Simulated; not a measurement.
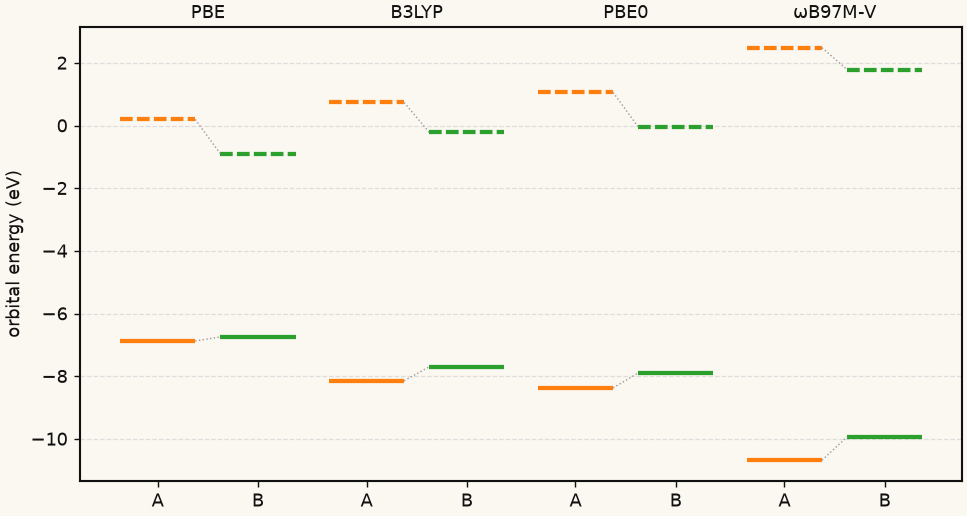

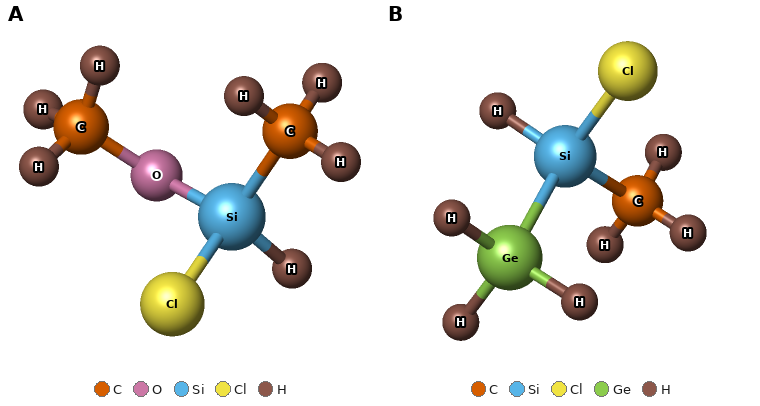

One change: A, C₂H₇ClOSi (SMILES CO[Si@@H](C)Cl), becomes B, CH₇ClGeSi (SMILES C[Si@H](Cl)[GeH3]). CH₃O (bound through O) on Si is replaced by GeH₃. HOMO (solid) and LUMO (dashed) computed in def2-TZVPP at PBE0-D4/def2-TZVP geometries, both minima by their frequencies, gas phase. Empty levels above zero depend strongly on the basis.

What does the change do to HOMO and LUMO?

Answer. PBE: the HOMO rises by 0.13 eV, the LUMO falls by 1.10 eV, and the separation goes from 7.07 to 5.85 eV. B3LYP: the HOMO rises by 0.45 eV, the LUMO falls by 0.95 eV, and the separation goes from 8.88 to 7.48 eV. PBE0: the HOMO rises by 0.48 eV, the LUMO falls by 1.10 eV, and the separation goes from 9.43 to 7.85 eV. ωB97M-V: the HOMO rises by 0.74 eV, the LUMO falls by 0.70 eV, and the separation goes from 13.16 to 11.73 eV.

Do the functionals agree on the effect?

Answer. They agree on the direction for both levels; the HOMO shift lies between 0.13 and 0.74 eV and the LUMO shift between −1.10 and −0.70 eV, while the separations themselves differ by up to 6.1 eV between functionals.

Note: one conformer of each flexible molecule.
